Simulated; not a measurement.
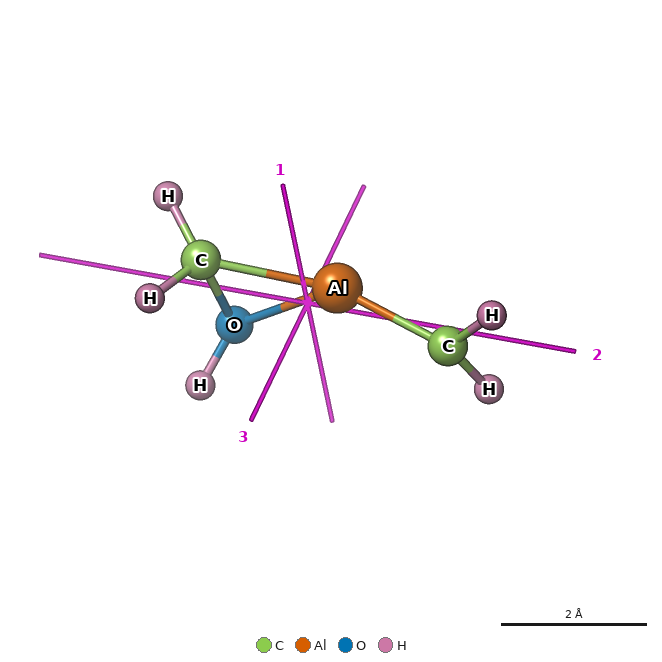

The three principal axes of inertia are drawn and numbered. Depth is shown by fading: the farther an atom, the more it takes the colour of the background. The geometry was computed by an optimisation with PBE0-D4/def2-TZVP. No frequency run is at hand to confirm it as a minimum. Masses are those of the most abundant isotopes; constants are for the rigid equilibrium geometry.

> Which line is the a axis (least moment of inertia), which b and which c?

a is line 2, b is line 1, c is line 3; the moments are 26.8, 137, 157 u Å².

> Classify the rotor and give the rotational constants (GHz).

An asymmetric top (C1): A = 18.9, B = 3.68, C = 3.22 GHz. Ray's parameter κ is −0.94, close to the prolate limit.

The PBE0-D4/def2-TZVP run behind this (9 atoms in its input) needed 38 s on 2 threads of Intel Xeon Platinum 8488C. The host was shared with other jobs. The program was a development build.
